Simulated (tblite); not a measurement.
## Run report: C$_{2}$H$_{6}$OSSi, geometry relaxation (part 1 of 2)

The run: geometry relaxation of C$_{2}$H$_{6}$OSSi, SMILES CC(=O)[SiH2]S. Method and program: GFN2-xTB geometry optimisation, gas phase (tblite 0.8.0).

It belongs to a series of runs on one base structure; here: H on Si replaced by COCH3.

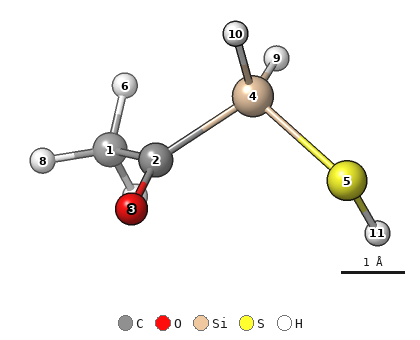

*The starting structure (ball-and-stick view, seen at a tilt; atoms are numbered from 1 in the order of the input).*

Bond lengths as drawn: C–C 1.46 Å, C–H 1.09 to 1.12 Å, C–O 1.22 Å, C–Si 1.86 Å, H–S 1.43 Å, H–Si 1.45 to 1.47 Å and S–Si 2.15 Å.

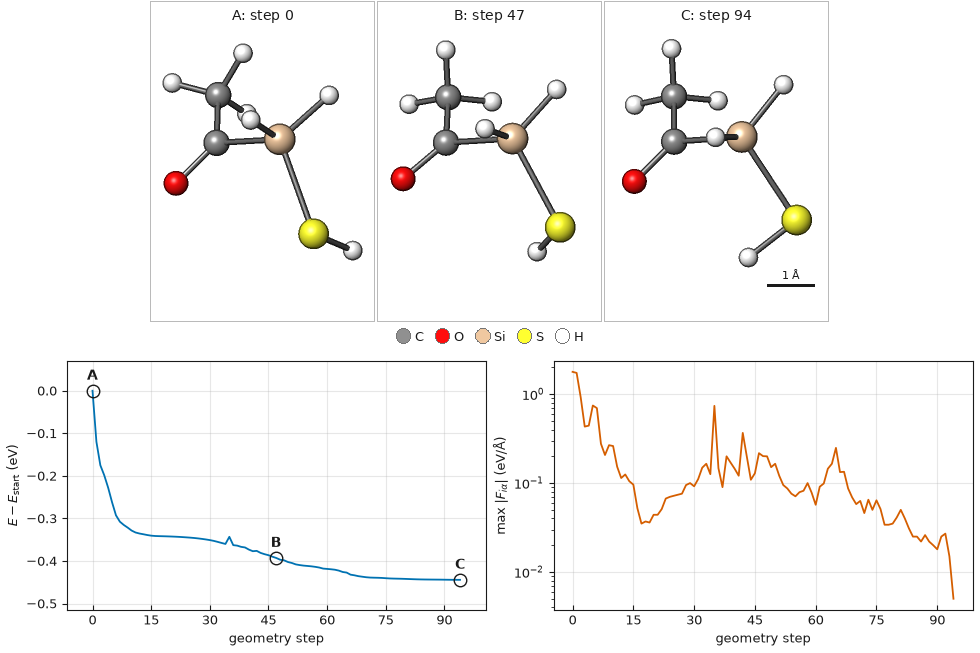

*Frames of the relaxation (ball-and-stick view, seen at a tilt) above the curves, on which the letters mark them (steps are counted from 0).*

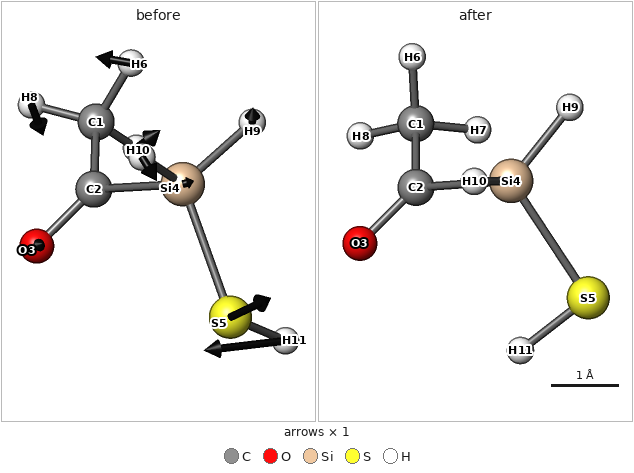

*Before (left) and after (right) the relaxation, at one scale (ball-and-stick view, seen at a tilt). The black arrows give the displacements, at true length.*

After 94 geometry steps the energy has fallen by 0.444 eV. The largest force component goes from 1.8 to 0.005 eV/Å. H11 moves most after the best rigid fit: 1.29 Å. Largest moves by element: H 1.29 Å, S 0.87 Å, O 0.19 Å, Si 0.18 Å, C 0.09 Å. Among the contacts that change: S5–H11 1.430 → 1.325 Å, C2–Si4 1.864 → 1.928 Å, C1–C2 1.465 → 1.500 Å, C1–H6 1.119 → 1.088 Å. Among the angles that change: Si4–S5–H11 110.2° → 95.9°, S5–Si4–H9 112.8° → 105.7°, O3–C2–Si4 122.2° → 118.7°. (Atoms are counted from 1 in the order of the input.)

The input and output of the run follow.

## Input file
```
{"job": {"kind": "relax", "xc": "GFN2-xTB", "basis": "xTB"}, "charge": 0, "multiplicity": 1}
C     -1.610900    -0.485700    -0.024800
C     -0.428000    -0.026600     0.706500
O     -0.301600    -0.247100     1.900200
Si     0.870000     0.875300    -0.281000
S      2.762600     0.027100     0.298000
H     -1.733700     0.187600    -0.910100
H     -1.405500    -1.516700    -0.398700
H     -2.520900    -0.543700     0.579000
H      0.593900     0.723800    -1.721600
H      0.841700     2.261600     0.140400
H      2.937900    -1.253000    -0.314000
```

The first line tells a small driver script what to run in tblite; the rest is the geometry in Å.

Run as:
```bash
OMP_NUM_THREADS=1 python <driver script> task.json out
```

## The program's output
```
step      E/eV     max force
  0    -445.25552    1.932
  1    -445.37546    1.760
  2    -445.43044    0.943
  3    -445.45411    0.481
  4    -445.48321    0.526
  5    -445.51748    0.775
  6    -445.54815    0.731
  7    -445.56315    0.298
  8    -445.57082    0.219
  9    -445.57709    0.281
 10    -445.58397    0.265
 11    -445.58852    0.175
 12    -445.59093    0.134
 13    -445.59265    0.126
 14    -445.59448    0.151
 15    -445.59596    0.128
 16    -445.59675    0.068
 17    -445.59709    0.041
 18    -445.59733    0.042
 19    -445.59761    0.057
 20    -445.59793    0.059
 21    -445.59831    0.056
 22    -445.59877    0.061
 23    -445.59934    0.071
 24    -445.59996    0.075
 25    -445.60063    0.081
 26    -445.60143    0.101
 27    -445.60242    0.105
 28    -445.60358    0.113
 29    -445.60488    0.117
 30    -445.60637    0.132
 31    -445.60821    0.154
 32    -445.61054    0.151
 33    -445.61306    0.172
 34    -445.61546    0.149
 35    -445.59868    0.783
 36    -445.61826    0.157
 37    -445.61935    0.097
 38    -445.62225    0.201
 39    -445.62365    0.170
 40    -445.62872    0.160
 41    -445.63250    0.146
 42    -445.63172    0.398
 43    -445.63650    0.232
 44    -445.63948    0.127
 45    -445.64185    0.168
 46    -445.64534    0.262
 47    -445.64840    0.242
 48    -445.65251    0.239
 49    -445.65391    0.200
 50    -445.65791    0.191
 51    -445.66021    0.122
 52    -445.66349    0.128
 53    -445.66510    0.093
 54    -445.66634    0.087
 55    -445.66717    0.083
 56    -445.66806    0.096
 57    -445.66928    0.107
 58    -445.67089    0.116
 59    -445.67335    0.113
 60    -445.67409    0.077
 61    -445.67493    0.095
 62    -445.67599    0.117
 63    -445.67808    0.177
 64    -445.68134    0.198
 65    -445.68271    0.310
 66    -445.68761    0.149
 67    -445.68912    0.145
 68    -445.69113    0.097
 69    -445.69242    0.076
 70    -445.69366    0.070
 71    -445.69442    0.067
 72    -445.69471    0.053
 73    -445.69493    0.074
 74    -445.69528    0.058
 75    -445.69593    0.072
 76    -445.69650    0.059
 77    -445.69681    0.045
 78    -445.69702    0.049
 79    -445.69724    0.046
 80    -445.69755    0.048
 81    -445.69792    0.054
 82    -445.69827    0.043
 83    -445.69857    0.041
 84    -445.69879    0.031
 85    -445.69895    0.027
 86    -445.69906    0.028
 87    -445.69914    0.029
 88    -445.69922    0.023
 89    -445.69929    0.023
 90    -445.69944    0.023
 91    -445.69957    0.033
 92    -445.69969    0.034
 93    -445.69974    0.018
 94    -445.69975    0.005
```

## Trajectory as extended XYZ (Å, eV, eV/Å), 43 of the 95 frames kept, from step=0 to step=94
```
11
Properties=species:S:1:pos:R:3:forces:R:3 step=0 energy=-445.25552
C    -1.6109   -0.4857   -0.0248   -0.8800  -0.3490  -1.6040
C    -0.4280   -0.0266    0.7065   -0.2650  -0.6930   1.7840
O    -0.3016   -0.2471    1.9002    0.1540   0.2840  -0.4240
Si    0.8700    0.8753   -0.2810    0.8900   0.1020  -0.7160
S     2.7626    0.0271    0.2980    0.5300  -0.9770  -0.5480
H    -1.7337    0.1876   -0.9101   -0.2970  -0.6970   0.6320
H    -1.4055   -1.5167   -0.3987   -0.1210   0.6770   0.1480
H    -2.5209   -0.5437    0.5790    0.2290   0.1090  -0.0760
H     0.5939    0.7238   -1.7216    0.1640  -0.0030   0.2430
H     0.8417    2.2616    0.1404    0.2060   0.0690   0.0320
H     2.9379   -1.2530   -0.3140   -0.6110   1.4790   0.5290
11
Properties=species:S:1:pos:R:3:forces:R:3 step=2 energy=-445.43044
C    -1.6363   -0.4972   -0.0645    0.1790   0.0050   0.9260
C    -0.4397   -0.0431    0.7279    0.1320  -0.1820   0.5190
O    -0.2948   -0.2438    1.9183   -0.2080   0.1300  -0.6630
Si    0.8981    0.8759   -0.3013    0.1730  -0.2240   0.2890
S     2.7826   -0.0043    0.2798    0.3050   0.3270   0.0430
H    -1.7460    0.1672   -0.8942   -0.3740   0.1660  -0.4690
H    -1.4095   -1.4973   -0.3964   -0.0190  -0.3120  -0.2770
H    -2.5141   -0.5399    0.5746   -0.1190   0.0220  -0.1110
H     0.6002    0.7234   -1.7148    0.1270  -0.0480  -0.1340
H     0.8504    2.2633    0.1412    0.2560  -0.0970  -0.0330
H     2.9146   -1.2015   -0.2966   -0.4520   0.2140  -0.0920
11
Properties=species:S:1:pos:R:3:forces:R:3 step=4 energy=-445.48321
C    -1.6322   -0.4973   -0.0437   -0.0400  -0.0150  -0.3540
C    -0.4366   -0.0503    0.7347    0.1140   0.0570  -0.3400
O    -0.3003   -0.2409    1.9141   -0.0200  -0.0310   0.3990
Si    0.9104    0.8650   -0.2928    0.0470  -0.1240   0.0680
S     2.8018    0.0070    0.2789    0.2660   0.4430   0.0960
H    -1.7651    0.1649   -0.9048   -0.1660  -0.2260   0.1940
H    -1.4121   -1.5045   -0.4072   -0.0860   0.0920  -0.0270
H    -2.5214   -0.5386    0.5714   -0.1460  -0.0210   0.0660
H     0.6082    0.7211   -1.7181    0.1700  -0.0430   0.0740
H     0.8649    2.2583    0.1397    0.2360  -0.1470  -0.0310
H     2.8878   -1.1822   -0.2983   -0.3750   0.0130  -0.1450
11
Properties=species:S:1:pos:R:3:forces:R:3 step=7 energy=-445.56315
C    -1.6418   -0.5064   -0.0403   -0.1050  -0.0320  -0.2770
C    -0.4260   -0.0714    0.7388   -0.1580   0.0690  -0.2170
O    -0.3166   -0.2320    1.9294   -0.0320  -0.0140  -0.0230
Si    0.9527    0.8308   -0.2739   -0.1110   0.0980  -0.0270
S     2.8824    0.0701    0.2765   -0.0470   0.0910  -0.1470
H    -1.8283    0.1342   -0.9055    0.1510   0.0200   0.1840
H    -1.4300   -1.5057   -0.4323   -0.0780   0.0530   0.1300
H    -2.5434   -0.5388    0.5684    0.1330  -0.1240   0.1150
H     0.6518    0.7086   -1.7104    0.1830  -0.0920   0.2110
H     0.9296    2.2288    0.1334    0.1070  -0.0670   0.0220
H     2.7749   -1.1156   -0.3101   -0.0440  -0.0010   0.0300
11
Properties=species:S:1:pos:R:3:forces:R:3 step=9 energy=-445.57709
C    -1.6484   -0.5096   -0.0505    0.0290  -0.0110   0.2590
C    -0.4335   -0.0702    0.7303   -0.0700   0.0150   0.0570
O    -0.3217   -0.2311    1.9241   -0.0860   0.0110  -0.2670
Si    0.9511    0.8320   -0.2715   -0.0230   0.0070   0.1060
S     2.8887    0.0840    0.2669   -0.0930  -0.0180  -0.1770
H    -1.8275    0.1344   -0.8981    0.0220   0.1960  -0.1500
H    -1.4367   -1.5051   -0.4286   -0.0290  -0.1570  -0.0210
H    -2.5379   -0.5466    0.5748    0.0640  -0.0900   0.0670
H     0.6683    0.7011   -1.6980    0.1140  -0.0980  -0.0130
H     0.9442    2.2220    0.1343    0.0710   0.0900   0.0650
H     2.7588   -1.1082   -0.3098    0.0020   0.0550   0.0730
11
Properties=species:S:1:pos:R:3:forces:R:3 step=11 energy=-445.58852
C    -1.6537   -0.5130   -0.0531    0.0290   0.0020   0.1160
C    -0.4445   -0.0662    0.7185    0.0510  -0.0290   0.1130
O    -0.3315   -0.2308    1.9104   -0.0540   0.0030  -0.0300
Si    0.9467    0.8344   -0.2627    0.0220   0.0420   0.0500
S     2.8889    0.0989    0.2465   -0.0090  -0.0430  -0.0890
H    -1.8246    0.1443   -0.8957   -0.0820   0.0520  -0.1000
H    -1.4458   -1.5126   -0.4252   -0.0090  -0.0880  -0.0820
H    -2.5297   -0.5606    0.5874   -0.0350  -0.0190   0.0300
H     0.6929    0.6866   -1.6865    0.0440  -0.0760  -0.1410
H     0.9636    2.2216    0.1400    0.0280   0.1530   0.0810
H     2.7432   -1.1001   -0.3056    0.0160   0.0040   0.0520
11
Properties=species:S:1:pos:R:3:forces:R:3 step=13 energy=-445.59265
C    -1.6555   -0.5148   -0.0517   -0.0090  -0.0150  -0.0890
C    -0.4461   -0.0668    0.7177    0.0280  -0.0080  -0.0010
O    -0.3382   -0.2306    1.9084   -0.0120  -0.0120   0.1250
Si    0.9477    0.8376   -0.2579   -0.0140   0.1040  -0.0680
S     2.8925    0.1046    0.2340    0.0390   0.0230  -0.0160
H    -1.8303    0.1476   -0.8978   -0.0600  -0.0790   0.0620
H    -1.4508   -1.5182   -0.4288   -0.0180   0.0530  -0.0380
H    -2.5291   -0.5669    0.5936   -0.0090   0.0020  -0.0060
H     0.7066    0.6765   -1.6883    0.0320  -0.0400  -0.0300
H     0.9749    2.2283    0.1464    0.0060   0.0660   0.0500
H     2.7337   -1.0947   -0.3016    0.0150  -0.0930   0.0110
11
Properties=species:S:1:pos:R:3:forces:R:3 step=16 energy=-445.59675
C    -1.6566   -0.5182   -0.0531    0.0110  -0.0050   0.0040
C    -0.4454   -0.0676    0.7209   -0.0180   0.0370  -0.0260
O    -0.3460   -0.2313    1.9133    0.0170   0.0070  -0.0170
Si    0.9464    0.8530   -0.2604   -0.0060   0.0060  -0.0140
S     2.8965    0.1092    0.2183   -0.0020   0.0100  -0.0210
H    -1.8418    0.1447   -0.8954   -0.0280  -0.0380   0.0490
H    -1.4565   -1.5191   -0.4374    0.0090   0.0390  -0.0200
H    -2.5276   -0.5728    0.5976    0.0200  -0.0060  -0.0260
H     0.7218    0.6628   -1.6939    0.0030   0.0170   0.0520
H     0.9841    2.2436    0.1586   -0.0090  -0.0320  -0.0070
H     2.7304   -1.1016   -0.2945    0.0030  -0.0360   0.0270
11
Properties=species:S:1:pos:R:3:forces:R:3 step=18 energy=-445.59733
C    -1.6559   -0.5187   -0.0530    0.0070   0.0040   0.0300
C    -0.4462   -0.0653    0.7201    0.0040   0.0190   0.0010
O    -0.3457   -0.2309    1.9124    0.0180   0.0170  -0.0310
Si    0.9453    0.8555   -0.2614    0.0100  -0.0260   0.0300
S     2.8958    0.1095    0.2154   -0.0050  -0.0150  -0.0280
H    -1.8440    0.1428   -0.8926   -0.0340   0.0180  -0.0170
H    -1.4563   -1.5171   -0.4393    0.0260  -0.0100  -0.0260
H    -2.5262   -0.5739    0.5968   -0.0070  -0.0160   0.0060
H     0.7232    0.6623   -1.6920   -0.0090   0.0170   0.0000
H     0.9838    2.2441    0.1598   -0.0070  -0.0060  -0.0030
H     2.7318   -1.1056   -0.2920   -0.0020   0.0010   0.0370
11
Properties=species:S:1:pos:R:3:forces:R:3 step=20 energy=-445.59793
C    -1.6553   -0.5192   -0.0519   -0.0230   0.0080  -0.0200
C    -0.4468   -0.0614    0.7185    0.0100  -0.0210   0.0060
O    -0.3440   -0.2289    1.9102    0.0140   0.0220   0.0080
Si    0.9456    0.8560   -0.2602    0.0120  -0.0170   0.0130
S     2.8964    0.1100    0.2094    0.0180  -0.0090  -0.0060
H    -1.8507    0.1412   -0.8901   -0.0190   0.0440  -0.0340
H    -1.4542   -1.5152   -0.4441    0.0320  -0.0130  -0.0040
H    -2.5255   -0.5770    0.5967   -0.0130  -0.0330   0.0350
H     0.7249    0.6629   -1.6894   -0.0190   0.0150  -0.0330
H     0.9841    2.2435    0.1609   -0.0020   0.0130   0.0040
H     2.7309   -1.1093   -0.2859   -0.0100  -0.0080   0.0300
11
Properties=species:S:1:pos:R:3:forces:R:3 step=22 energy=-445.59877
C    -1.6564   -0.5196   -0.0519   -0.0330   0.0080  -0.0510
C    -0.4471   -0.0577    0.7167   -0.0040  -0.0450  -0.0120
O    -0.3406   -0.2240    1.9081   -0.0120   0.0130   0.0280
Si    0.9474    0.8561   -0.2582    0.0000   0.0140  -0.0440
S     2.8997    0.1103    0.1993    0.0380   0.0130   0.0230
H    -1.8634    0.1417   -0.8886    0.0160   0.0330   0.0070
H    -1.4486   -1.5127   -0.4520    0.0190   0.0250   0.0280
H    -2.5252   -0.5846    0.5990    0.0140  -0.0480   0.0280
H     0.7265    0.6647   -1.6881   -0.0240   0.0190  -0.0270
H     0.9851    2.2441    0.1633    0.0040   0.0010   0.0040
H     2.7279   -1.1155   -0.2736   -0.0190  -0.0330   0.0170
11
Properties=species:S:1:pos:R:3:forces:R:3 step=25 energy=-445.60063
C    -1.6612   -0.5186   -0.0552    0.0450   0.0010   0.0460
C    -0.4482   -0.0550    0.7115    0.0120   0.0140  -0.0130
O    -0.3354   -0.2118    1.9042   -0.0710  -0.0170  -0.0260
Si    0.9504    0.8577   -0.2610    0.0010   0.0060  -0.0530
S     2.9084    0.1086    0.1818   -0.0140   0.0000   0.0130
H    -1.8851    0.1496   -0.8841    0.0370  -0.0060   0.0720
H    -1.4326   -1.5036   -0.4645   -0.0210   0.0310   0.0000
H    -2.5211   -0.6083    0.6069    0.0380  -0.0290  -0.0290
H     0.7227    0.6739   -1.6908   -0.0190   0.0200  -0.0330
H     0.9845    2.2449    0.1683    0.0170  -0.0300  -0.0030
H     2.7230   -1.1347   -0.2430   -0.0260   0.0100   0.0260
11
Properties=species:S:1:pos:R:3:forces:R:3 step=27 energy=-445.60242
C    -1.6619   -0.5171   -0.0557    0.0740  -0.0160   0.0730
C    -0.4477   -0.0528    0.7057    0.0300   0.0600   0.0270
O    -0.3375   -0.2032    1.8996   -0.0380  -0.0160  -0.0190
Si    0.9527    0.8588   -0.2695    0.0070  -0.0330   0.0090
S     2.9139    0.1063    0.1713   -0.0760  -0.0260  -0.0180
H    -1.8966    0.1578   -0.8742    0.0110   0.0060   0.0420
H    -1.4200   -1.4931   -0.4728   -0.0180  -0.0360  -0.0700
H    -2.5140   -0.6314    0.6117    0.0160   0.0090  -0.0210
H     0.7148    0.6852   -1.6978   -0.0100   0.0120  -0.0540
H     0.9843    2.2423    0.1712    0.0280  -0.0220  -0.0080
H     2.7175   -1.1502   -0.2156   -0.0240   0.0610   0.0390
11
Properties=species:S:1:pos:R:3:forces:R:3 step=29 energy=-445.60488
C    -1.6583   -0.5174   -0.0533    0.0230  -0.0400  -0.0260
C    -0.4455   -0.0454    0.6992    0.0080   0.0200   0.0550
O    -0.3434   -0.1913    1.8937    0.0550   0.0190   0.0560
Si    0.9573    0.8590   -0.2812   -0.0330  -0.0310   0.0320
S     2.9189    0.1039    0.1522   -0.0850  -0.0280  -0.0190
H    -1.9163    0.1675   -0.8549    0.0020   0.0290   0.0010
H    -1.4047   -1.4798   -0.4924    0.0020  -0.0600  -0.1000
H    -2.5023   -0.6644    0.6173    0.0170   0.0350   0.0170
H     0.7068    0.7003   -1.7101    0.0000   0.0050  -0.0310
H     0.9897    2.2368    0.1759    0.0360  -0.0040  -0.0180
H     2.7032   -1.1666   -0.1724   -0.0240   0.0570   0.0330
11
Properties=species:S:1:pos:R:3:forces:R:3 step=31 energy=-445.60821
C    -1.6527   -0.5228   -0.0526   -0.0360  -0.0350  -0.1110
C    -0.4434   -0.0327    0.6940   -0.0230  -0.0950   0.0210
O    -0.3467   -0.1711    1.8895    0.1090   0.0610   0.0900
Si    0.9614    0.8591   -0.2953   -0.1080   0.0220   0.0030
S     2.9219    0.0992    0.1167   -0.0350  -0.0130   0.0110
H    -1.9504    0.1816   -0.8252    0.0380   0.0030   0.0090
H    -1.3828   -1.4637   -0.5324   -0.0020   0.0220  -0.0540
H    -2.4826   -0.7113    0.6267    0.0520   0.0200   0.0140
H     0.6999    0.7203   -1.7274   -0.0010   0.0000   0.0360
H     1.0035    2.2297    0.1830    0.0380   0.0080  -0.0360
H     2.6772   -1.1857   -0.1031   -0.0320   0.0060   0.0170
11
Properties=species:S:1:pos:R:3:forces:R:3 step=34 energy=-445.61546
C    -1.6400   -0.5394   -0.0596    0.0180   0.0320   0.0650
C    -0.4407   -0.0216    0.6898    0.0620  -0.1260  -0.0510
O    -0.3394   -0.1227    1.8896    0.0200   0.0410  -0.0770
Si    0.9508    0.8600   -0.3254   -0.0420   0.0480   0.0220
S     2.9095    0.0769    0.0504    0.0120   0.0250   0.0130
H    -1.9993    0.2124   -0.7601    0.0620  -0.0570   0.0020
H    -1.3421   -1.4277   -0.6211   -0.0410   0.1200   0.0260
H    -2.4297   -0.8003    0.6426   -0.0090  -0.0630  -0.0480
H     0.6783    0.7644   -1.7605   -0.0290  -0.0220   0.0830
H     1.0354    2.2147    0.1874    0.0080   0.0640  -0.0450
H     2.6227   -1.2141    0.0408   -0.0600  -0.0630   0.0100
11
Properties=species:S:1:pos:R:3:forces:R:3 step=36 energy=-445.61826
C    -1.6364   -0.5422   -0.0605    0.0520   0.0160   0.1470
C    -0.4375   -0.0271    0.6873    0.0860  -0.0040  -0.0170
O    -0.3336   -0.1098    1.8885   -0.0150  -0.0140  -0.0950
Si    0.9432    0.8612   -0.3310    0.0810   0.0120   0.0440
S     2.9028    0.0694    0.0406   -0.0170   0.0380  -0.0030
H    -2.0014    0.2170   -0.7458    0.0180   0.0120  -0.0380
H    -1.3355   -1.4143   -0.6384   -0.0190   0.0150  -0.0270
H    -2.4170   -0.8194    0.6428   -0.0690  -0.0740  -0.0240
H     0.6690    0.7748   -1.7635   -0.0420  -0.0300   0.0310
H     1.0415    2.2131    0.1834   -0.0080   0.0850  -0.0290
H     2.6102   -1.2200    0.0704   -0.0670  -0.0570   0.0110
11
Properties=species:S:1:pos:R:3:forces:R:3 step=38 energy=-445.62225
C    -1.6269   -0.5472   -0.0548   -0.0220  -0.0270  -0.1060
C    -0.4263   -0.0280    0.6805   -0.0120   0.0760   0.0010
O    -0.3270   -0.0859    1.8826    0.0420  -0.0450   0.0120
Si    0.9433    0.8638   -0.3436    0.0680   0.0480   0.0230
S     2.8945    0.0535    0.0152   -0.0200  -0.2000   0.0040
H    -2.0180    0.2277   -0.7145    0.0380  -0.0410   0.0650
H    -1.3176   -1.3863   -0.6795   -0.0370   0.0290   0.0330
H    -2.3966   -0.8693    0.6437    0.0060  -0.0320  -0.0340
H     0.6478    0.7970   -1.7738   -0.0240  -0.0380   0.0430
H     1.0525    2.2136    0.1785   -0.0180   0.0600  -0.0350
H     2.5797   -1.2361    0.1396   -0.0210   0.1690  -0.0050
```

The GFN2-xTB geometry optimisation behind this (11 atoms in its input) took 0.73 s on one thread of Arm Neoverse N1, with a peak memory of 0.18 GiB. The host was shared with other jobs, which can slow a run.
